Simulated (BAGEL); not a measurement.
# C2H3FO (SMILES FC1CO1) at B3LYP/def2-SVPD (density fitting with qzvpp-jkfit)

Aim: the energy change on altering one bond length of C2H3FO at B3LYP/def2-SVPD (density fitting with qzvpp-jkfit), from 2 runs. 

The calculation is run with BAGEL 1.2.2.

6 further runs of the same task are left out: 5 that didn't finish, 1 set aside as unsound or not needed.

## (1) The system as given

C2H3FO has 7 atoms, charge 0, and is taken as a singlet. As SMILES, `FC1CO1`. Geometry: relaxed at PBE0-D4/def2-TZVP.

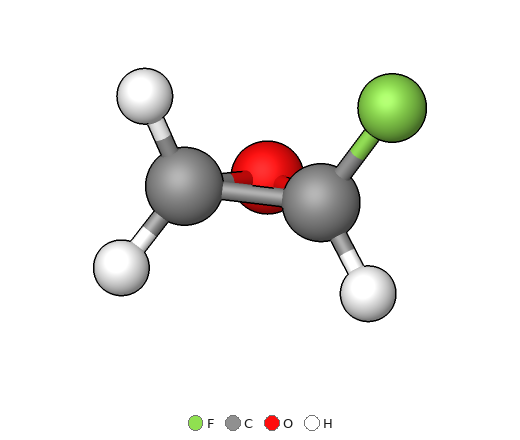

The structure, seen from a chosen angle (fluorine green, carbon grey, oxygen red, hydrogen white).

## (2) The energy at B3LYP/def2-SVPD (density fitting with qzvpp-jkfit)

Input file input.json:

```json
{ "bagel": [

{
  "title": "molecule",
  "basis": "def2-svpd.json",
  "df_basis": "qzvpp-jkfit",
  "angstrom": true,
  "geometry": [
    { "atom": "F", "xyz": [      -1.230100,      -1.269700,      -0.057100 ] },
    { "atom": "C", "xyz": [      -0.627800,      -0.077500,      -0.262000 ] },
    { "atom": "C", "xyz": [       0.671400,       0.163600,       0.333400 ] },
    { "atom": "O", "xyz": [       0.484900,      -0.107900,      -1.067700 ] },
    { "atom": "H", "xyz": [      -1.366000,       0.696000,      -0.457000 ] },
    { "atom": "H", "xyz": [       0.995700,       1.172200,       0.572500 ] },
    { "atom": "H", "xyz": [       1.133100,      -0.644700,       0.892200 ] }
  ]
},

{ "title": "ks", "xc_func": "b3lyp" },

{ "title": "print", "file": "orbitals.molden", "orbitals": true }

]}
```

The basis set def2-SVPD is read from a file made from the Basis Set Exchange's data (not shown).

Launch:

```
$ BAGEL_NUM_THREADS=1 BAGEL input.json > input.out
```

Output:

```text
* using 1 threads per process

  ===============================================================
  ===============================================================

  *** Geometry ***

  { "atom" : "F", "xyz" : [     -2.324552,     -2.399385,     -0.107903 ] },
  { "atom" : "C", "xyz" : [     -1.186370,     -0.146454,     -0.495108 ] },
  { "atom" : "C", "xyz" : [      1.268762,      0.309159,      0.630035 ] },
  { "atom" : "O", "xyz" : [      0.916328,     -0.203901,     -2.017661 ] },
  { "atom" : "H", "xyz" : [     -2.581366,      1.315249,     -0.863605 ] },
  { "atom" : "H", "xyz" : [      1.881600,      2.215137,      1.081868 ] },
  { "atom" : "H", "xyz" : [      2.141249,     -1.218306,      1.686014 ] },

  Number of auxiliary basis functions:      358

  Since a DF basis is specified, we compute 2- and 3-index integrals:
    o Being stored without compression. Storage requirement is 0.035 GB

  Number of basis functions:      110
  Number of electrons      :       32

    * METHOD: MOLECULE                             0.13

  *** Kohn-Sham DFT ***

    * Removing 13065 points whose weight is below 1.00e-10
    * Grid points: 91277

  === Nuclear Repulsion ===
   124.0947693022

       - DIIS with orbital gradients will be used.

  === KS iteration (b3lyp / def2-svpd.json) ===
      0       -224.22957009          0.11550414           0.31
      1       -184.92483740          0.19037979           0.31
      2       -223.71426813          0.15601705           0.31
      3       -251.29743517          0.05504649           0.31
      4       -252.61168981          0.02346979           0.31
      5       -252.76303051          0.01383602           0.32
      6       -252.84579689          0.00561974           0.32
      7       -252.85416124          0.00348747           0.32
      8       -252.85849684          0.00164733           0.32
      9       -252.85961953          0.00044865           0.32
     10       -252.85971836          0.00004464           0.32
     11       -252.85971931          0.00001117           0.32
     12       -252.85971932          0.00001002           0.32
     13       -252.85971937          0.00000062           0.31
     14       -252.85971937          0.00000029           0.32
     15       -252.85971937          0.00000016           0.31
     16       -252.85971937          0.00000003           0.31
     17       -252.85971937          0.00000001           0.31
     18       -252.85971937          0.00000000           0.31
    * SCF iteration converged.

    * Permanent dipole moment:
           (   -0.090170,    -0.678380,    -0.600983) a.u.

    * METHOD: KS                                   6.43

    * METHOD: PRINT                                0.02

  ===============================================================
```

It took 6.9 s on 1 thread of Arm Neoverse V2, shared host; peak memory 0.45 GiB.

## (3) The distorted shape

Input file job.json:

```json
{ "bagel": [

{
  "title": "molecule",
  "basis": "def2-svpd.json",
  "df_basis": "qzvpp-jkfit",
  "angstrom": true,
  "geometry": [
    { "atom": "F", "xyz": [      -1.711943,      -2.223467,       0.106821 ] },
    { "atom": "C", "xyz": [      -0.627800,      -0.077500,      -0.262000 ] },
    { "atom": "C", "xyz": [       0.671400,       0.163600,       0.333400 ] },
    { "atom": "O", "xyz": [       0.484900,      -0.107900,      -1.067700 ] },
    { "atom": "H", "xyz": [      -1.366000,       0.696000,      -0.457000 ] },
    { "atom": "H", "xyz": [       0.995700,       1.172200,       0.572500 ] },
    { "atom": "H", "xyz": [       1.133100,      -0.644700,       0.892200 ] }
  ]
},

{ "title": "ks", "xc_func": "b3lyp" },

{ "title": "print", "file": "orbitals.molden", "orbitals": true }

]}
```

The basis set def2-SVPD is read from a file made from the Basis Set Exchange's data (not shown).

Launch:

```
$ BAGEL_NUM_THREADS=1 BAGEL job.json > job.out
```

Output:

```text
* using 1 threads per process

  ===============================================================
  ===============================================================

  *** Geometry ***

  { "atom" : "F", "xyz" : [     -3.235103,     -4.201744,      0.201862 ] },
  { "atom" : "C", "xyz" : [     -1.186370,     -0.146454,     -0.495108 ] },
  { "atom" : "C", "xyz" : [      1.268762,      0.309159,      0.630035 ] },
  { "atom" : "O", "xyz" : [      0.916328,     -0.203901,     -2.017661 ] },
  { "atom" : "H", "xyz" : [     -2.581366,      1.315249,     -0.863605 ] },
  { "atom" : "H", "xyz" : [      1.881600,      2.215137,      1.081868 ] },
  { "atom" : "H", "xyz" : [      2.141249,     -1.218306,      1.686014 ] },

  Number of auxiliary basis functions:      358

  Since a DF basis is specified, we compute 2- and 3-index integrals:
    o Being stored without compression. Storage requirement is 0.035 GB

  Number of basis functions:      110
  Number of electrons      :       32

    * METHOD: MOLECULE                             0.13

  *** Kohn-Sham DFT ***

    * Removing 11849 points whose weight is below 1.00e-10
    * Grid points: 92493

  === Nuclear Repulsion ===
   104.9369094952

       - DIIS with orbital gradients will be used.

  === KS iteration (b3lyp / def2-svpd.json) ===
      0       -226.36991394          0.11496328           0.33
      1       -191.20786748          0.15931405           0.32
      2       -225.90339142          0.12308491           0.32
      3       -250.67070995          0.05792835           0.32
      4       -251.25514321          0.04827040           0.33
      5       -252.07438376          0.02736397           0.32
      6       -252.68116458          0.00713863           0.33
      7       -252.71206895          0.00290205           0.33
      8       -252.71724830          0.00090868           0.33
      9       -252.71725016          0.00088609           0.32
     10       -252.71764295          0.00020465           0.33
     11       -252.71764497          0.00020125           0.33
     12       -252.71766395          0.00004572           0.33
     13       -252.71766422          0.00003571           0.33
     14       -252.71766480          0.00001577           0.33
     15       -252.71766494          0.00000636           0.34
     16       -252.71766495          0.00000291           0.33
     17       -252.71766495          0.00000153           0.34
     18       -252.71766496          0.00000036           0.34
     19       -252.71766496          0.00000019           0.33
     20       -252.71766496          0.00000025           0.33
     21       -252.71766496          0.00000006           0.32
     22       -252.71766496          0.00000002           0.33
     23       -252.71766496          0.00000001           0.33
     24       -252.71766496          0.00000001           0.33
    * SCF iteration converged.

    * Permanent dipole moment:
           (   -1.263515,    -2.265194,    -0.263280) a.u.

    * METHOD: KS                                   8.63

    * METHOD: PRINT                                0.02

  ===============================================================
```

Wall time 9 s (1 thread of Arm Neoverse V2, shared host); peak memory 0.46 GiB.

## (4) Outcome

At B3LYP/def2-SVPD (density fitting with qzvpp-jkfit):

| quantity | value |
| --- | --- |
| first shape: total energy | -252.85972 Eh |
| first shape: dipole moment | 2.31 D |
| first shape: HOMO energy | -8.58 eV |
| first shape: LUMO energy | 0.58 eV |
| first shape: HOMO–LUMO gap | 9.16 eV |
| distorted shape: total energy | -252.71766 Eh |
| distorted shape: dipole moment | 6.63 D |
| distorted shape: HOMO energy | -8.36 eV |
| distorted shape: LUMO energy | -4.81 eV |
| distorted shape: HOMO–LUMO gap | 3.55 eV |
| energy change with the F1–C2 bond stretched from 1.351 to 2.432 Å | 3.865 eV |

**Reading.** One bond (distorted shape) is far stretched, which a spin-restricted single reference describes badly; a broken-symmetry solution may lie lower. With the F1–C2 bond stretched from 1.351 to 2.432 Å the energy rises by 3.87 eV (373 kJ/mol). The first shape isn't relaxed at this level, so the change isn't measured from a minimum. A restricted reference can't describe the breaking bond well at this length.
